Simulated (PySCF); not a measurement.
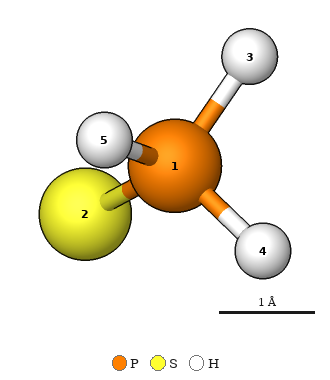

*The structure as given in the input (ball-and-stick view, seen at a tilt; atoms are numbered from 1 in the order of the input).*

Bond lengths as drawn: H–P 1.39 Å and P–S 1.91 Å.

## Calculation of the molecule and its ions of PH₃S

PH₃S, computed with ADC(2)/BFD-VDZ, RHF, core potentials bfd (PySCF 2.14.0).

The geometry comes from this level: GFN2-xTB.

**Input (run.py)**
```python
from pyscf import gto, adc

mol = gto.M(
    atom='''
P    0.007920  -0.006600   0.007660
S    1.261690  -0.941140   1.111260
H   -1.166840   0.461930   0.594540
H   -0.532470  -0.676580  -1.089190
H    0.429710   1.162380  -0.624270
''',
    basis='bfd-vdz',
    max_memory=1860,
    verbose=3,
    charge=0,
    ecp={'P': 'bfd', 'S': 'bfd', 'H': 'bfd'},
)

mf = mol.RHF()
mf.kernel()

myadc = adc.ADC(mf)
myadc.method = 'adc(2)'

myadc.method_type = 'ea'
e, vec, osc, x = myadc.kernel(nroots=4)
myadc.analyze()
roots = e * 27.211386
print('root  energy (eV)  strength')
for i, (w, f) in enumerate(zip(roots, osc), 1):
    print('%3d %10.4f %10.5f' % (i, w, f))
```

Launched with:
```bash
OMP_NUM_THREADS=1 python run.py
```

**Output**
```
converged SCF energy = -18.1159161696764
MP2 correlation energy of reference state (a.u.) = -0.25517685
root  energy (eV)  strength
  1     3.2139    1.88054
  2     3.5571    1.88881
  3     3.5664    1.88882
  4     5.9396    1.87690
```

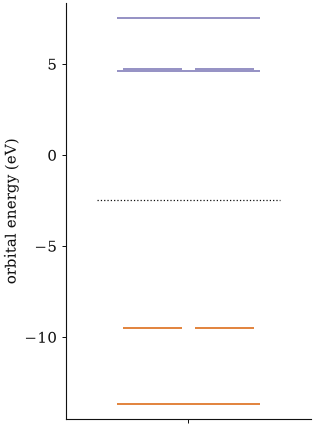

*Orbital energies near the frontier (SCF reference); the dotted line parts filled from empty levels, and levels within 0.02 eV of each other stand side by side.*

Highest filled −9.51 eV, lowest empty 4.61 eV, 14.12 eV apart.

**Summary**

```csv
quantity,value
outcome,converged
SCF energy,−18.115916 hartree
correlation energy,−0.255177 hartree
basis functions,41
HOMO of the SCF reference,−9.51 eV
LUMO of the SCF reference,4.61 eV
hardware,"1 thread of Arm Neoverse V1, 24 GiB of memory available, shared host"
wall time,2.9 s
peak memory,0.13 GiB
```
